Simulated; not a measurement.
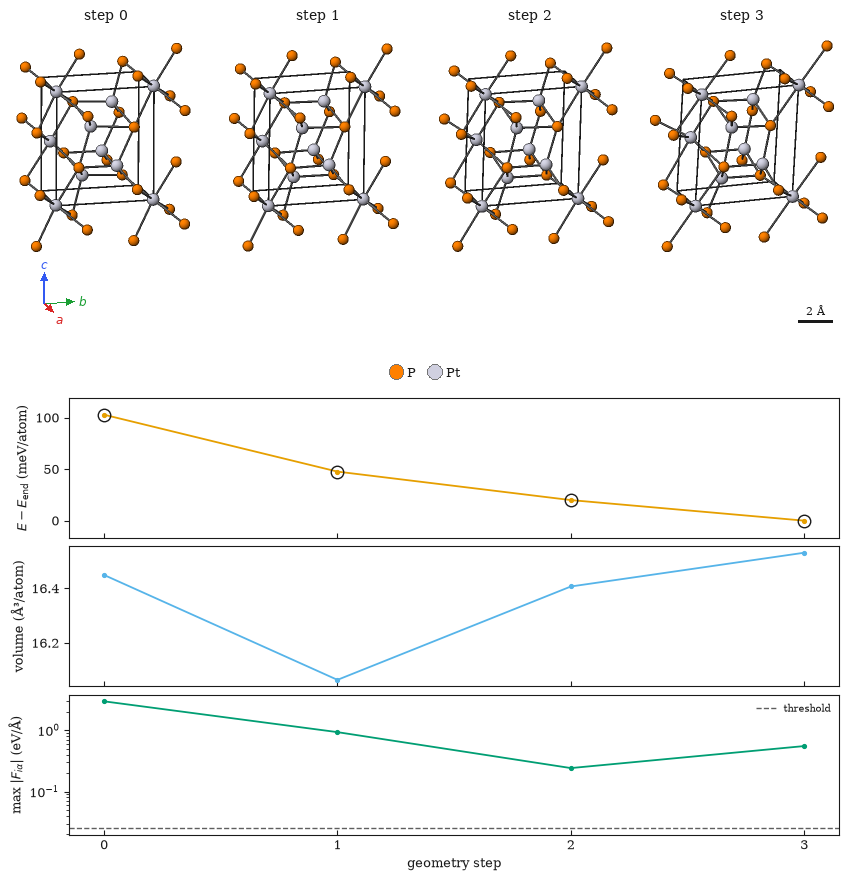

Frames of a relaxation of solid P2Pt3 (a generated structure, set up in P1) (coarse preliminary run), marked on the history of the run. The picture is a ball-and-stick view of the cell of the calculation, seen slightly off an axis.

The calculation used an electronic-structure code, DFT PBE, scalar-relativistic, plane waves, PAW. Set-up: plane-wave cutoff 420 eV; k-point mesh 6 × 4 × 4; occupations gaussian; smearing width 0.2 eV; no spin polarisation; cell and atoms relaxed; force threshold 0.025 eV/Å; at most 60 steps.

Describe the path.

The run was cut off at its time limit before the relaxation converged, so the last structure is only a point on the way. The largest move relative to the cell is that of a P atom, 0.47 Å along [−3 −2 0]. By element the largest moves are P 0.47 Å, Pt 0.40 Å. The drawn cell changes as follows: a 3.965 → 4.136 Å (+4.3 %), b 5.942 → 5.885 Å (−1.0 %), c 6.984 → 6.860 Å (−1.8 %), α 89.5° → 83.8°, β 88.9° → 88.0°, γ 89.4° → 85.1°; the volume changes by +0.5 %. Among the contacts that change: Pt–Pt 2.699 → 3.170 Å, P–Pt 2.746 → 3.204 Å, P–Pt 2.845 → 3.271 Å, P–Pt 2.138 → 2.466 Å. Among the angles between lasting bonds that change: Pt–P–Pt 105.8° → 126.4°, P–Pt–P 98.9° → 81.4°, P–Pt–P 107.8° → 125.2°. The space group stays P1 (No. 1). After 3 geometry steps the energy has fallen by 103 meV per atom. The largest force component goes from 2.9 to 0.55 eV/Å. Pressure: 1.00 GPa at the start and 0.63 GPa at the end. From step 0 to 1: a Pt atom moves most (0.11 Å), volume −2.3 %, energy −55.3 meV per atom. From step 1 to 2: a P atom moves most (0.20 Å), volume +2.1 %, energy −27.6 meV per atom. From step 2 to 3: a P atom moves most (0.21 Å), volume +0.8 %, energy −20.0 meV per atom.

Time and hardware: the PBE cell relaxation behind this (10 atoms in its input) was stopped at its time limit after 9.3 min of wall time on one thread of Arm Neoverse N1, with a peak memory of 0.68 GiB. Launch command: `dft run input.yaml --threads 1 --pin off --max-ram 2560MiB --backend cpu --events-out ev --progress --plain --runs-dir out`. The host was shared, and the program was a development build.
